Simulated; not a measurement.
# Relaxation around Mg on the Ga site in GaAs

Mg on the Ga site in GaAs, a crystal with space group F4̄3m: neutral, in a supercell of 54 atoms whose total spin moment was set to 1 μB. The atoms were relaxed with r²SCAN.

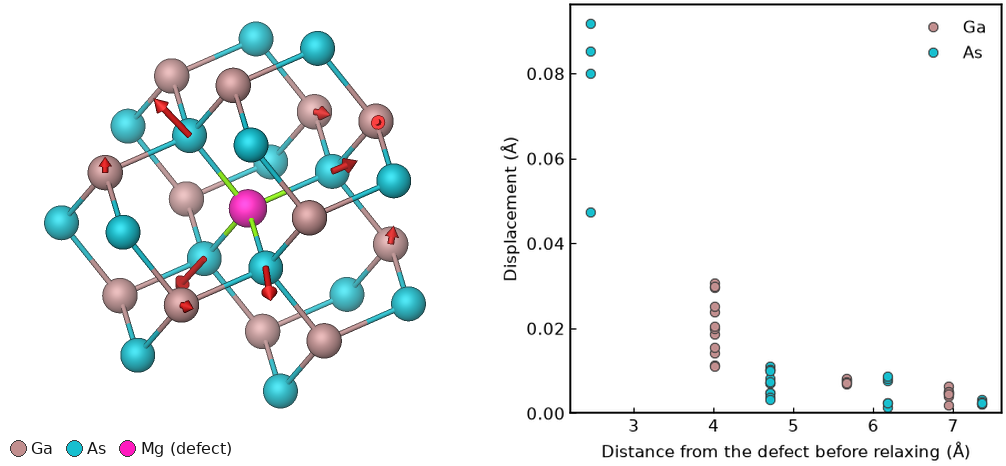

Left: the surroundings of the defect before relaxing, with arrows 16 times as long as the displacements. Right: how far each other atom moves.

The nearest neighbours of the Mg atom are four As. Their distance from it grows from 2.45 to 2.53 Å on average. The largest displacement of another atom is 0.09 Å; beyond 6.0 Å, half the shortest distance between a defect and its periodic image, no atom moves by more than 0.01 Å.

The run (relaxation of atoms, r2SCAN, spin-polarised, MgGa26As27, 54 atoms, k-mesh 2×2×2, cutoff 500 eV) took 23 s on 1 × NVIDIA GB200 (shared by up to 2 runs) with 32 threads of Arm Neoverse V2, shared host.
